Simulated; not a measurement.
# A two-dimensional sheet of ZnSe of the honeycomb type: a line through an energy map, part 2 of 2

Aim: follow the energy of a two-dimensional sheet of ZnSe of the honeycomb type (2 atoms in the cell) along one coordinate, lattice constant a of the sheet (both vectors scaled alike), with the other held at buckling: height of Zn1 above Se2 = 0.571 Å.

DFT PBE+D3(BJ), scalar-relativistic, plane waves, PAW. Earlier steps stand in the parts before.

## (8) Point (4.072 Å, 0.571 Å)

input.yaml reads:

```yaml
crystal:
  lattice:
    - [4.072, 0.0, 0.0]
    - [-2.036, 3.5264554442, 0.0]
    - [0.0, 0.0, 28.0]
  atoms:
    - { symbol: Zn, position: [0.3333333333, 0.6666666667, 0.5101964286] }
    - { symbol: Se, position: [0.6666666667, 0.3333333333, 0.4898035714] }
  periodic: [true, true, false]
basis:
  ecutwfc: 420
kpoints:
  mp_grid: { grid: [9, 9, 1] }
hamiltonian:
  xc: pbe
  dispersion: d3bj
scf:
  occupations: { method: gaussian, width: 0.02 }
output:
  forces: true
  stress: true
  eigenvalues: true
```

Started as:

```bash
$ dft run input.yaml --threads 1 --pin off --max-ram 3072MiB --backend cpu --events-out ev --progress --plain --runs-dir out
```

The program printed (excerpt; [...] marks lines left out):

```text
[...]
SCF converged after 7 iterations
Free energy (F): -8789.266721 eV
[...]
E sigma→0 (E₀):  -8789.266721 eV
Fermi energy:    -4.653107 eV
[...]
--- Forces (eV/Å), atoms counted from 1 ---
  atom   1  Zn     0.00000000    -0.00000000    -0.43620991
  atom   2  Se     0.00000000     0.00000000     0.43621433
[...]
--- 2D stress c σ (N/m, compression-positive) ---
       -1.044116       0.000000       0.000000
        0.000000      -1.044116       0.000000
        0.000000       0.000000       0.000000
  P = ½ c Tr σ = -1.0441 N/m
--- Band table (eV; the first three rows and the last of 12) ---
  k-point 0: bands = ["-51.9476", "-51.9476", "-51.8856", "-51.8856", "-51.8684", "-17.7440", "-11.8326", "-11.8326", "-11.5279", "-11.5123", "-11.5123", "-7.4547", "-5.5970", "-5.5970", "-3.7093", "-1.3861 (-1.3863°)", "-0.2731", "0.2188"]
[...]
  ° read free of the cell's end (the report's vacuum.weakly_bound_levels)
```

Wall time 9.5 s (1 thread of Arm Neoverse V1, shared host); peak memory 0.48 GiB.

Read from this run: gap on the mesh 1.89 eV; ionisation potential 5.01 eV (top face), 6.18 eV (bottom face); electron affinity 3.12 eV (top face), 4.30 eV (bottom face).

## (9) Grid point (4.137 Å, 0.571 Å)

Edit input.yaml of step 8 so:

```diff
@@ -2,4 +2,4 @@
   lattice:
-    - [4.072, 0.0, 0.0]
-    - [-2.036, 3.5264554442, 0.0]
+    - [4.137, 0.0, 0.0]
+    - [-2.0685, 3.5827470954, 0.0]
     - [0.0, 0.0, 28.0]
```

Started as:

```bash
$ dft run input.yaml --threads 1 --pin off --max-ram 3072MiB --backend cpu --events-out ev --progress --plain --runs-dir out
```

The program printed (excerpt; [...] marks lines left out):

```text
Warning: RAYON_NUM_THREADS=1 ignored (pool sized by the plan → 1); use --threads N
[...]
[... 4 set-up lines as earlier in the session ...]
[...]
Crystal: 2 atoms, lattice volume = 415.011 Å³
Basis set: ecut = 420 eV, 8013 PW (Γ), exchange–correlation on 60×60×384 points (8 copies of the dense FFT grid, shifted against one another)
Bands: 18, of which v1, the nominal top of the filled ones, is band 14 counted from 1 (13 counted from 0)
[... 1 set-up line as earlier in the session ...]
Space group: P3m1 (ITA 156), of the structure as read, at distance tolerance 7.5e-5 Å
k-points: 12 of 81 (time reversal used)
[...]
SCF iter   1: F=—  HF=-8789.224732 eV  |F-HF|=—  |Δ(HF+E_count)|=         —  Δρ=9.83e-4  dr2=1.02e-2  ethr=1.77e-3  ⟨swp⟩=10.5  Hψ=1548  notcnv=0
[...]
SCF iter   7: F=-8789.223346 eV  HF=-8789.223346 eV  |F-HF|=6.12e-8  |Δ(HF+E_count)|=   1.84e-7  Δρ=4.20e-6  dr2=4.17e-8  ethr=3.57e-10  ⟨swp⟩=8.6  Hψ=1097  notcnv=0
[...]
SCF converged after 7 iterations
Free energy (F): -8789.223346 eV
[...]
E sigma→0 (E₀):  -8789.223346 eV
Fermi energy:    -4.810876 eV
[...]
--- Forces (eV/Å), atoms counted from 1 ---
  atom   1  Zn     0.00000000     0.00000000    -0.52105256
  atom   2  Se     0.00000000    -0.00000000     0.52105590
[...]
--- 2D stress c σ (N/m, compression-positive) ---
       -1.931284       0.000000       0.000000
        0.000000      -1.931284       0.000000
        0.000000       0.000000       0.000000
  P = ½ c Tr σ = -1.9313 N/m
--- Band table (eV; the first three rows and the last of 12) ---
  k-point 0: bands = ["-51.9732", "-51.9732", "-51.9070", "-51.9070", "-51.8879", "-17.6278", "-11.8029", "-11.8029", "-11.5411", "-11.5258", "-11.5258", "-7.3853", "-5.6916", "-5.6916", "-3.9303", "-1.4078 (-1.4079°)", "-0.2716", "0.2109"]
[...]
  ° read free of the cell's end (the report's vacuum.weakly_bound_levels)
```

Run time: 10 s. Hardware: 1 thread of Arm Neoverse V1, shared host; peak memory 0.49 GiB.

Read from this run: gap on the mesh 1.76 eV; ionisation potential 5.11 eV (top face), 6.27 eV (bottom face); electron affinity 3.35 eV (top face), 4.51 eV (bottom face).

## (10) The run at (4.268 Å, 0.571 Å)

Edit input.yaml of step 9 so:

```diff
@@ -2,4 +2,4 @@
   lattice:
-    - [4.137, 0.0, 0.0]
-    - [-2.0685, 3.5827470954, 0.0]
+    - [4.268, 0.0, 0.0]
+    - [-2.134, 3.6961964233, 0.0]
     - [0.0, 0.0, 28.0]
```

Started as:

```bash
$ dft run input.yaml --threads 1 --pin off --max-ram 3072MiB --backend cpu --events-out ev --progress --plain --runs-dir out
```

The program printed (excerpt; [...] marks lines left out):

```text
Warning: RAYON_NUM_THREADS=1 ignored (pool sized by the plan → 1); use --threads N
[...]
[... 4 set-up lines as earlier in the session ...]
[...]
Crystal: 2 atoms, lattice volume = 441.710 Å³
Basis set: ecut = 420 eV, 8631 PW (Γ), exchange–correlation on 60×60×384 points (8 copies of the dense FFT grid, shifted against one another)
Bands: 18, of which v1, the nominal top of the filled ones, is band 14 counted from 1 (13 counted from 0)
[... 1 set-up line as earlier in the session ...]
Space group: P3m1 (ITA 156), of the structure as read, at distance tolerance 7.6e-5 Å
k-points: 12 of 81 (time reversal used)
[...]
SCF iter   1: F=—  HF=-8789.068319 eV  |F-HF|=—  |Δ(HF+E_count)|=         —  Δρ=1.06e-3  dr2=1.18e-2  ethr=1.77e-3  ⟨swp⟩=10.5  Hψ=1513  notcnv=0
[...]
SCF iter   7: F=-8789.066551 eV  HF=-8789.066551 eV  |F-HF|=6.18e-9  |Δ(HF+E_count)|=   1.92e-8  Δρ=2.51e-6  dr2=5.59e-8  ethr=3.57e-10  ⟨swp⟩=8.9  Hψ=1275  notcnv=0
[...]
SCF converged after 7 iterations
Free energy (F): -8789.066551 eV
[...]
E sigma→0 (E₀):  -8789.066551 eV
Fermi energy:    -5.091792 eV
[...]
--- Forces (eV/Å), atoms counted from 1 ---
  atom   1  Zn    -0.00000000    -0.00000000    -0.63379742
  atom   2  Se     0.00000000     0.00000000     0.63384315
[...]
--- 2D stress c σ (N/m, compression-positive) ---
       -3.234789       0.000000       0.000000
        0.000000      -3.234789       0.000000
        0.000000       0.000000       0.000000
  P = ½ c Tr σ = -3.2348 N/m
--- Band table (eV; the first three rows and the last of 12) ---
  k-point 0: bands = ["-52.0200", "-52.0200", "-51.9452", "-51.9452", "-51.9228", "-17.4199", "-11.7642", "-11.7642", "-11.5784", "-11.5616", "-11.5616", "-7.2608", "-5.8478", "-5.8478", "-4.3360", "-1.4364 (-1.4365°)", "-0.2635", "0.1825"]
[...]
  ° read free of the cell's end (the report's vacuum.weakly_bound_levels)
```

Run time: 11 s. Hardware: 1 thread of Arm Neoverse V1, shared host; peak memory 0.5 GiB.

This gives gap on the mesh 1.51 eV; ionisation potential 5.29 eV (top face), 6.40 eV (bottom face); electron affinity 3.78 eV (top face), 4.89 eV (bottom face).

## (11) Results

The summary covers parts 1 to 2.

```
lattice constant a of the sheet (both vectors scaled alike) (Å)  step  energy (meV/atom)  slope (meV/atom per Å)  band gap on the k-mesh (eV)
                                                          3.811     3                 92                   −1008                         2.29
                                                          3.876     5                 39                    −623                         2.23
                                                          3.941     6                 10                    −294                         2.13
                                                          4.007     7                  0                      −9                         2.01
                                                          4.072     8                  7                     230                         1.89
                                                          4.137     9                 29                     432                         1.76
                                                          4.203     –                 63                     604                         1.63
                                                          4.268    10                107                     746                         1.51
```

Energies count from the lowest point of the line. Rows without a step come from runs not printed here or follow by symmetry. Slopes come from the forces (and the stress, where the cell changes), not from differences of energies.

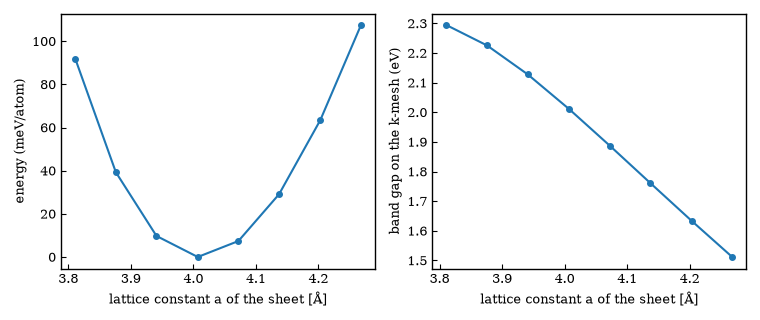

Energy and band gap on the k-mesh along the line.

```csv
run,outcome
"step 4, run with xc_grid 4, mp_grid.grid [7, 7, 1], occupations.width 0.001 (against step 3)",+0.8 meV/atom
```

In words: The lowest point of the line is at 4.007 Å. Energies and slopes round the minimum, fitted together, put the minimum at 4.0091 Å, with a curvature of about 4000 meV/atom per Å². The well is lopsided: two grid steps out, the energy rises by 39 meV/atom towards smaller values and 29 meV/atom towards larger ones. The highest point computed, at 4.268 Å, lies 107 meV/atom above the lowest. This is one cut through a surface in two coordinates; the map's lowest point lies off it.

These are semilocal Kohn-Sham gaps, which aren't the measured quantity. Such gaps usually fall short of the measured ones.
